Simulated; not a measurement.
## Molecular dynamics of SiHF$_{3}$ (part 1 of 3)

SiHF$_{3}$, computed with RKS B3LYP-D4/def2-SVP.

It belongs to a series of runs on one base structure; here: dynamics from the start. Figures and captions count atoms from 1; the log counts them from 0 in places.

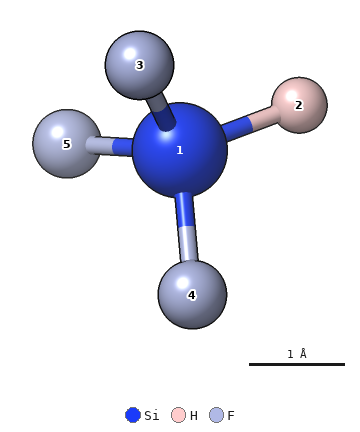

Figure 1. The starting structure (ball-and-stick view, seen at a tilt; atoms are numbered from 1 in the order of the input).

**The input**
```yaml
crystal:
  periodic: [false, false, false]
  atoms:
    - { symbol: Si, position_ang: [0.00027, 0.0, 0.024614] }
    - { symbol: H, position_ang: [0.000132, 0.0, 1.488593] }
    - { symbol: F, position_ang: [1.497501, 0.0, -0.547038] }
    - { symbol: F, position_ang: [-0.748152, 1.296586, -0.547334] }
    - { symbol: F, position_ang: [-0.748152, -1.296586, -0.547334] }
basis:
  gaussian: { orbitals: def2-SVP }
hamiltonian:
  xc: b3lyp
  dispersion: d4
md:
  timestep: 0.5
  n_steps: 166
  ensemble: nvt_nose_hoover
  temperature: 500.0
  initial_velocities: maxwell_boltzmann
  seed: 697127
  nose_hoover: { tau: 100.0, chain_length: 1 }
```

Launched with:
```bash
dft run input.yaml --threads 1 --pin off --max-ram 2048MiB --backend cpu --events-out ev --progress --plain --runs-dir out
```

**What the program printed**
```
Engine: dft, aarch64-unknown-linux-gnu
Functional definition: B3LYP
  parameter a0 = 0.2
  parameter ax = 0.72
  parameter ac = 0.81
  exchange = (1 - a0 - ax)*slater_x + ax*b88_x + a0*exact_x
  correlation = (1 - ac)*vwn_rpa_c + ac*lyp_c
633 factors; integrals over basis functions are off by at most 6.8e-4 eV
mean field evaluation 1: about -16037.3004 eV, gradient 4.9e1 eV
mean field evaluation 2: about -16032.3405 eV, gradient 7.7e1 eV
mean field evaluation 4: about -16040.8635 eV, gradient 2.4e-1 eV
mean field evaluation 8: about -16040.8696 eV, gradient 1.6e-3 eV
mean field -16040.86964176 eV, -589.4910864427 hartree, gradient 5.9e-5 eV, S^2 0.000000; 0 other end points of the search recorded, 0 dependent functions left out
the calculation of the forces begins
reference -16040.86981495 eV, -589.4910928075 hartree; 21, 21 occupied and 44, 44 virtual orbitals, 633 factors
md step     0: t =     0.00 fs  T =   500.0 K  F+E_penalty+E_count = -16040.98581199 eV  E_kin = 0.193890 eV  conserved = -16040.79192199 eV  (22 SCF iters)
these checks for a lower state are left out or cut short: starts, cluster_reference, orbital_swaps, neighbouring_geometries, increment
633 factors; integrals over basis functions are off by at most 6.5e-4 eV
mean field evaluation 16: about -16040.8671 eV, gradient 4.8e-2 eV
mean field -16040.86711806 eV, -589.4909936984 hartree, gradient 6.5e-5 eV, S^2 0.000000; 0 other end points of the search recorded, 0 dependent functions left out
the calculation of the forces begins
reference -16040.86729101 eV, -589.4910000542 hartree; 21, 21 occupied and 44, 44 virtual orbitals, 633 factors
md step     1: t =     0.50 fs  T =   493.6 K  F+E_penalty+E_count = -16040.98330775 eV  E_kin = 0.191407 eV  conserved = -16040.79190106 eV  (22 SCF iters, 3 dispersion substeps)
[... from here on the SCF iterations and repeated set-up lines of each step are left out, up to the last step ...]
md step     2: t =     1.00 fs  T =   475.9 K  F+E_penalty+E_count = -16040.97639181 eV  E_kin = 0.184559 eV  conserved = -16040.79183287 eV  (22 SCF iters, 3 dispersion substeps)
md step     3: t =     1.50 fs  T =   449.8 K  F+E_penalty+E_count = -16040.96614536 eV  E_kin = 0.174418 eV  conserved = -16040.79172825 eV  (22 SCF iters, 3 dispersion substeps)
md step     4: t =     2.00 fs  T =   419.3 K  F+E_penalty+E_count = -16040.95420587 eV  E_kin = 0.162598 eV  conserved = -16040.79160997 eV  (22 SCF iters, 3 dispersion substeps)
md step     5: t =     2.50 fs  T =   389.2 K  F+E_penalty+E_count = -16040.94241261 eV  E_kin = 0.150910 eV  conserved = -16040.79150749 eV  (22 SCF iters, 3 dispersion substeps)
md step     6: t =     3.00 fs  T =   363.4 K  F+E_penalty+E_count = -16040.93235432 eV  E_kin = 0.140915 eV  conserved = -16040.79144763 eV  (23 SCF iters, 3 dispersion substeps)
md step     7: t =     3.50 fs  T =   344.3 K  F+E_penalty+E_count = -16040.92496033 eV  E_kin = 0.133530 eV  conserved = -16040.79144472 eV  (22 SCF iters, 3 dispersion substeps)
md step     8: t =     4.00 fs  T =   332.2 K  F+E_penalty+E_count = -16040.92028135 eV  E_kin = 0.128808 eV  conserved = -16040.79149518 eV  (24 SCF iters, 3 dispersion substeps)
md step     9: t =     4.50 fs  T =   324.9 K  F+E_penalty+E_count = -16040.91754116 eV  E_kin = 0.125993 eV  conserved = -16040.79157932 eV  (24 SCF iters, 3 dispersion substeps)
md step    10: t =     5.00 fs  T =   319.3 K  F+E_penalty+E_count = -16040.91543301 eV  E_kin = 0.123806 eV  conserved = -16040.79166935 eV  (23 SCF iters, 3 dispersion substeps)
md step    11: t =     5.50 fs  T =   311.7 K  F+E_penalty+E_count = -16040.91254261 eV  E_kin = 0.120859 eV  conserved = -16040.79173903 eV  (23 SCF iters, 3 dispersion substeps)
md step    12: t =     6.00 fs  T =   299.3 K  F+E_penalty+E_count = -16040.90775010 eV  E_kin = 0.116049 eV  conserved = -16040.79177222 eV  (23 SCF iters, 3 dispersion substeps)
md step    13: t =     6.50 fs  T =   280.6 K  F+E_penalty+E_count = -16040.90049316 eV  E_kin = 0.108817 eV  conserved = -16040.79176393 eV  (24 SCF iters, 3 dispersion substeps)
md step    14: t =     7.00 fs  T =   255.9 K  F+E_penalty+E_count = -16040.89085245 eV  E_kin = 0.099238 eV  conserved = -16040.79171973 eV  (23 SCF iters, 3 dispersion substeps)
md step    15: t =     7.50 fs  T =   226.8 K  F+E_penalty+E_count = -16040.87947673 eV  E_kin = 0.087949 eV  conserved = -16040.79165118 eV  (24 SCF iters, 3 dispersion substeps)
md step    16: t =     8.00 fs  T =   195.9 K  F+E_penalty+E_count = -16040.86740803 eV  E_kin = 0.075977 eV  conserved = -16040.79157215 eV  (22 SCF iters, 3 dispersion substeps)
md step    17: t =     8.50 fs  T =   166.4 K  F+E_penalty+E_count = -16040.85586842 eV  E_kin = 0.064531 eV  conserved = -16040.79149630 eV  (21 SCF iters, 3 dispersion substeps)
md step    18: t =     9.00 fs  T =   141.3 K  F+E_penalty+E_count = -16040.84605289 eV  E_kin = 0.054796 eV  conserved = -16040.79143265 eV  (21 SCF iters, 3 dispersion substeps)
md step    19: t =     9.50 fs  T =   123.2 K  F+E_penalty+E_count = -16040.83896535 eV  E_kin = 0.047769 eV  conserved = -16040.79138922 eV  (23 SCF iters, 3 dispersion substeps)
md step    20: t =    10.00 fs  T =   113.8 K  F+E_penalty+E_count = -16040.83529432 eV  E_kin = 0.044133 eV  conserved = -16040.79137042 eV  (20 SCF iters, 3 dispersion substeps)
md step    21: t =    10.50 fs  T =   114.0 K  F+E_penalty+E_count = -16040.83533906 eV  E_kin = 0.044188 eV  conserved = -16040.79137808 eV  (21 SCF iters, 3 dispersion substeps)
md step    22: t =    11.00 fs  T =   123.3 K  F+E_penalty+E_count = -16040.83897849 eV  E_kin = 0.047814 eV  conserved = -16040.79141156 eV  (20 SCF iters, 3 dispersion substeps)
md step    23: t =    11.50 fs  T =   140.5 K  F+E_penalty+E_count = -16040.84568147 eV  E_kin = 0.054485 eV  conserved = -16040.79146775 eV  (21 SCF iters, 3 dispersion substeps)
md step    24: t =    12.00 fs  T =   163.3 K  F+E_penalty+E_count = -16040.85455929 eV  E_kin = 0.063319 eV  conserved = -16040.79154091 eV  (21 SCF iters, 3 dispersion substeps)
md step    25: t =    12.50 fs  T =   188.7 K  F+E_penalty+E_count = -16040.86446158 eV  E_kin = 0.073178 eV  conserved = -16040.79162124 eV  (21 SCF iters, 3 dispersion substeps)
md step    26: t =    13.00 fs  T =   213.5 K  F+E_penalty+E_count = -16040.87412456 eV  E_kin = 0.082809 eV  conserved = -16040.79169856 eV  (24 SCF iters, 3 dispersion substeps)
md step    27: t =    13.50 fs  T =   234.7 K  F+E_penalty+E_count = -16040.88235416 eV  E_kin = 0.091031 eV  conserved = -16040.79175856 eV  (24 SCF iters, 3 dispersion substeps)
md step    28: t =    14.00 fs  T =   250.0 K  F+E_penalty+E_count = -16040.88824255 eV  E_kin = 0.096949 eV  conserved = -16040.79178768 eV  (24 SCF iters, 3 dispersion substeps)
md step    29: t =    14.50 fs  T =   258.3 K  F+E_penalty+E_count = -16040.89137230 eV  E_kin = 0.100155 eV  conserved = -16040.79177670 eV  (24 SCF iters, 3 dispersion substeps)
md step    30: t =    15.00 fs  T =   260.1 K  F+E_penalty+E_count = -16040.89195407 eV  E_kin = 0.100857 eV  conserved = -16040.79172424 eV  (23 SCF iters, 3 dispersion substeps)
md step    31: t =    15.50 fs  T =   257.6 K  F+E_penalty+E_count = -16040.89083685 eV  E_kin = 0.099894 eV  conserved = -16040.79164060 eV  (23 SCF iters, 3 dispersion substeps)
md step    32: t =    16.00 fs  T =   254.2 K  F+E_penalty+E_count = -16040.88934201 eV  E_kin = 0.098565 eV  conserved = -16040.79154675 eV  (24 SCF iters, 3 dispersion substeps)
md step    33: t =    16.50 fs  T =   253.5 K  F+E_penalty+E_count = -16040.88893052 eV  E_kin = 0.098304 eV  conserved = -16040.79147076 eV  (23 SCF iters, 3 dispersion substeps)
md step    34: t =    17.00 fs  T =   258.5 K  F+E_penalty+E_count = -16040.89077522 eV  E_kin = 0.100258 eV  conserved = -16040.79143794 eV  (23 SCF iters, 3 dispersion substeps)
md step    35: t =    17.50 fs  T =   270.6 K  F+E_penalty+E_count = -16040.89537712 eV  E_kin = 0.104919 eV  conserved = -16040.79146156 eV  (23 SCF iters, 3 dispersion substeps)
md step    36: t =    18.00 fs  T =   288.6 K  F+E_penalty+E_count = -16040.90236707 eV  E_kin = 0.111922 eV  conserved = -16040.79153710 eV  (22 SCF iters, 3 dispersion substeps)
md step    37: t =    18.50 fs  T =   309.8 K  F+E_penalty+E_count = -16040.91057501 eV  E_kin = 0.120121 eV  conserved = -16040.79164397 eV  (23 SCF iters, 3 dispersion substeps)
md step    38: t =    19.00 fs  T =   329.8 K  F+E_penalty+E_count = -16040.91834310 eV  E_kin = 0.127887 eV  conserved = -16040.79175333 eV  (24 SCF iters, 3 dispersion substeps)
md step    39: t =    19.50 fs  T =   344.4 K  F+E_penalty+E_count = -16040.92396577 eV  E_kin = 0.133540 eV  conserved = -16040.79183825 eV  (24 SCF iters, 3 dispersion substeps)
md step    40: t =    20.00 fs  T =   350.1 K  F+E_penalty+E_count = -16040.92610558 eV  E_kin = 0.135757 eV  conserved = -16040.79188123 eV  (22 SCF iters, 3 dispersion substeps)
md step    41: t =    20.50 fs  T =   345.2 K  F+E_penalty+E_count = -16040.92406768 eV  E_kin = 0.133846 eV  conserved = -16040.79187749 eV  (23 SCF iters, 3 dispersion substeps)
md step    42: t =    21.00 fs  T =   329.6 K  F+E_penalty+E_count = -16040.91788468 eV  E_kin = 0.127829 eV  conserved = -16040.79183271 eV  (24 SCF iters, 3 dispersion substeps)
md step    43: t =    21.50 fs  T =   305.2 K  F+E_penalty+E_count = -16040.90823522 eV  E_kin = 0.118369 eV  conserved = -16040.79175953 eV  (24 SCF iters, 3 dispersion substeps)
md step    44: t =    22.00 fs  T =   274.9 K  F+E_penalty+E_count = -16040.89625387 eV  E_kin = 0.106583 eV  conserved = -16040.79167263 eV  (23 SCF iters, 3 dispersion substeps)
md step    45: t =    22.50 fs  T =   241.9 K  F+E_penalty+E_count = -16040.88330163 eV  E_kin = 0.093815 eV  conserved = -16040.79158706 eV  (23 SCF iters, 3 dispersion substeps)
md step    46: t =    23.00 fs  T =   210.0 K  F+E_penalty+E_count = -16040.87074060 eV  E_kin = 0.081417 eV  conserved = -16040.79151266 eV  (24 SCF iters, 3 dispersion substeps)
md step    47: t =    23.50 fs  T =   182.0 K  F+E_penalty+E_count = -16040.85975520 eV  E_kin = 0.070565 eV  conserved = -16040.79145794 eV  (22 SCF iters, 3 dispersion substeps)
md step    48: t =    24.00 fs  T =   160.2 K  F+E_penalty+E_count = -16040.85121674 eV  E_kin = 0.062127 eV  conserved = -16040.79142840 eV  (21 SCF iters, 3 dispersion substeps)
md step    49: t =    24.50 fs  T =   145.9 K  F+E_penalty+E_count = -16040.84559853 eV  E_kin = 0.056577 eV  conserved = -16040.79142606 eV  (19 SCF iters, 3 dispersion substeps)
md step    50: t =    25.00 fs  T =   139.1 K  F+E_penalty+E_count = -16040.84293855 eV  E_kin = 0.053955 eV  conserved = -16040.79145070 eV  (21 SCF iters, 3 dispersion substeps)
md step    51: t =    25.50 fs  T =   138.9 K  F+E_penalty+E_count = -16040.84284354 eV  E_kin = 0.053875 eV  conserved = -16040.79149956 eV  (21 SCF iters, 3 dispersion substeps)
md step    52: t =    26.00 fs  T =   143.3 K  F+E_penalty+E_count = -16040.84453642 eV  E_kin = 0.055567 eV  conserved = -16040.79156706 eV  (20 SCF iters, 3 dispersion substeps)
md step    53: t =    26.50 fs  T =   149.5 K  F+E_penalty+E_count = -16040.84694979 eV  E_kin = 0.057974 eV  conserved = -16040.79164382 eV  (21 SCF iters, 3 dispersion substeps)
md step    54: t =    27.00 fs  T =   154.5 K  F+E_penalty+E_count = -16040.84887363 eV  E_kin = 0.059899 eV  conserved = -16040.79171914 eV  (24 SCF iters, 3 dispersion substeps)
md step    55: t =    27.50 fs  T =   155.2 K  F+E_penalty+E_count = -16040.84914681 eV  E_kin = 0.060192 eV  conserved = -16040.79177774 eV  (23 SCF iters, 3 dispersion substeps)
md step    56: t =    28.00 fs  T =   149.5 K  F+E_penalty+E_count = -16040.84689181 eV  E_kin = 0.057991 eV  conserved = -16040.79180429 eV  (23 SCF iters, 3 dispersion substeps)
md step    57: t =    28.50 fs  T =   136.5 K  F+E_penalty+E_count = -16040.84175056 eV  E_kin = 0.052944 eV  conserved = -16040.79178676 eV  (24 SCF iters, 3 dispersion substeps)
md step    58: t =    29.00 fs  T =   117.1 K  F+E_penalty+E_count = -16040.83406652 eV  E_kin = 0.045396 eV  conserved = -16040.79172067 eV  (24 SCF iters, 3 dispersion substeps)
md step    59: t =    29.50 fs  T =    94.0 K  F+E_penalty+E_count = -16040.82494124 eV  E_kin = 0.036437 eV  conserved = -16040.79161409 eV  (22 SCF iters, 3 dispersion substeps)
md step    60: t =    30.00 fs  T =    71.6 K  F+E_penalty+E_count = -16040.81609881 eV  E_kin = 0.027769 eV  conserved = -16040.79148830 eV  (23 SCF iters, 3 dispersion substeps)
md step    61: t =    30.50 fs  T =    55.1 K  F+E_penalty+E_count = -16040.80954319 eV  E_kin = 0.021365 eV  conserved = -16040.79137466 eV  (21 SCF iters, 3 dispersion substeps)
md step    62: t =    31.00 fs  T =    49.0 K  F+E_penalty+E_count = -16040.80706748 eV  E_kin = 0.018990 eV  conserved = -16040.79130573 eV  (21 SCF iters, 3 dispersion substeps)
md step    63: t =    31.50 fs  T =    56.0 K  F+E_penalty+E_count = -16040.80975528 eV  E_kin = 0.021714 eV  conserved = -16040.79130314 eV  (21 SCF iters, 3 dispersion substeps)
md step    64: t =    32.00 fs  T =    76.3 K  F+E_penalty+E_count = -16040.81765011 eV  E_kin = 0.029586 eV  conserved = -16040.79136906 eV  (21 SCF iters, 3 dispersion substeps)
md step    65: t =    32.50 fs  T =   107.3 K  F+E_penalty+E_count = -16040.82972049 eV  E_kin = 0.041601 eV  conserved = -16040.79148535 eV  (20 SCF iters, 3 dispersion substeps)
md step    66: t =    33.00 fs  T =   144.3 K  F+E_penalty+E_count = -16040.84413627 eV  E_kin = 0.055968 eV  conserved = -16040.79162057 eV  (22 SCF iters, 3 dispersion substeps)
md step    67: t =    33.50 fs  T =   182.0 K  F+E_penalty+E_count = -16040.85875057 eV  E_kin = 0.070575 eV  conserved = -16040.79174122 eV  (23 SCF iters, 3 dispersion substeps)
md step    68: t =    34.00 fs  T =   215.3 K  F+E_penalty+E_count = -16040.87161693 eV  E_kin = 0.083501 eV  conserved = -16040.79182297 eV  (23 SCF iters, 3 dispersion substeps)
md step    69: t =    34.50 fs  T =   240.9 K  F+E_penalty+E_count = -16040.88138120 eV  E_kin = 0.093398 eV  conserved = -16040.79185435 eV  (24 SCF iters, 3 dispersion substeps)
md step    70: t =    35.00 fs  T =   257.1 K  F+E_penalty+E_count = -16040.88747096 eV  E_kin = 0.099687 eV  conserved = -16040.79183745 eV  (23 SCF iters, 3 dispersion substeps)
md step    71: t =    35.50 fs  T =   264.4 K  F+E_penalty+E_count = -16040.89007833 eV  E_kin = 0.102541 eV  conserved = -16040.79178329 eV  (24 SCF iters, 3 dispersion substeps)
md step    72: t =    36.00 fs  T =   264.9 K  F+E_penalty+E_count = -16040.88999705 eV  E_kin = 0.102734 eV  conserved = -16040.79170732 eV  (23 SCF iters, 3 dispersion substeps)
md step    73: t =    36.50 fs  T =   261.5 K  F+E_penalty+E_count = -16040.88838717 eV  E_kin = 0.101406 eV  conserved = -16040.79162567 eV  (24 SCF iters, 3 dispersion substeps)
md step    74: t =    37.00 fs  T =   257.4 K  F+E_penalty+E_count = -16040.88652877 eV  E_kin = 0.099822 eV  conserved = -16040.79155013 eV  (24 SCF iters, 3 dispersion substeps)
md step    75: t =    37.50 fs  T =   255.7 K  F+E_penalty+E_count = -16040.88561350 eV  E_kin = 0.099165 eV  conserved = -16040.79149123 eV  (24 SCF iters, 3 dispersion substeps)
md step    76: t =    38.00 fs  T =   258.8 K  F+E_penalty+E_count = -16040.88657863 eV  E_kin = 0.100368 eV  conserved = -16040.79145550 eV  (23 SCF iters, 3 dispersion substeps)
md step    77: t =    38.50 fs  T =   268.2 K  F+E_penalty+E_count = -16040.88999651 eV  E_kin = 0.104004 eV  conserved = -16040.79144657 eV  (21 SCF iters, 3 dispersion substeps)
```

Timing: the B3LYP-D4/def2-SVP dynamics run behind this (5 atoms in its input) took 3.9 min of wall time on one thread of Arm Neoverse V2, with a peak memory of 0.11 GiB. The host was shared with other jobs. The program was a development build.
